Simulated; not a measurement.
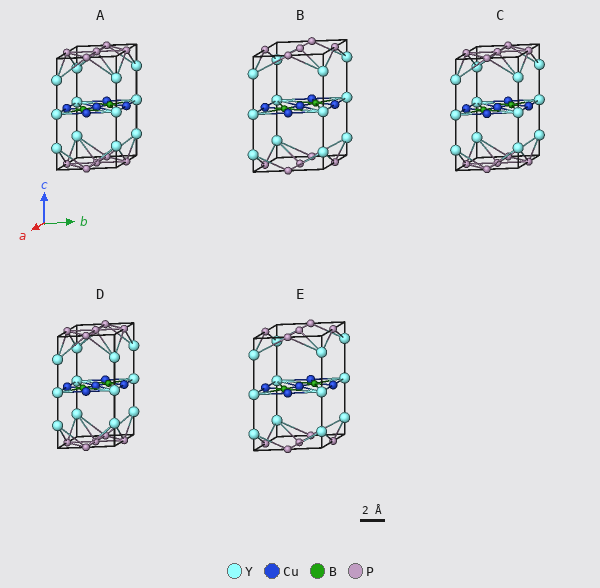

5 geometries from one relaxation of crystalline Y3Cu3B2P3 (a generated structure, set up in P6/mmm) (coarse preliminary run), in shuffled order. Style: ball-and-stick. Shown: the cell of the calculation, slightly off an axis.

Computed with DFT PBE, scalar-relativistic, plane waves, PAW. Set-up: plane-wave cutoff 420 eV; k-point mesh 6 × 6 × 2; occupations gaussian; smearing width 0.1 eV; no spin polarisation; cell and atoms relaxed; force threshold 0.04 eV/Å; at most 70 steps.

Put them in the order of the run, from the start to the converged end.

D, A, C, E, B. They are steps 0, 1, 2, 4, 10, at +2042 meV per atom, +1155 meV per atom, +562 meV per atom, +82.5 meV per atom relative to the last. The energy falls by 2042 meV per atom in 8 accepted moves (10 points after the start). The largest force component goes from 3.1 to 0.00053 eV/Å. The pressure goes from 63.19 to 0.08 GPa. At 2 points the geometry stayed and the basis and grid were re-selected for the new cell (energy shift of 57.2 meV per atom at most each time). The largest moves relative to the cell, 0.55 Å, are those of Y atoms. B and P and Cu stay in place. The drawn cell changes as follows: a = b 4.862 → 5.974 Å (+22.9 %), c 9.595 → 9.913 Å (+3.3 %); the volume changes by +56.0 %. Some distances before and after: Y–Y 3.920 → 2.960 Å, B–Y 2.807 → 3.449 Å, Y–Y 2.837 → 3.477 Å, P–P 2.431 → 2.987 Å. New near contacts form, among them: Y–Y (3.92 → 2.96 Å). Among the angles between lasting bonds that change: Y–P–Y 102.2° → 127.3°. The space group stays P6/mmm (No. 191). The run took 6.9 min on 1 thread of Arm Neoverse N1, on a shared host, peak memory 0.66 GiB.

Limits of the set-up: without a dispersion correction the spacing of layers or molecules that only dispersion holds together is unreliable.
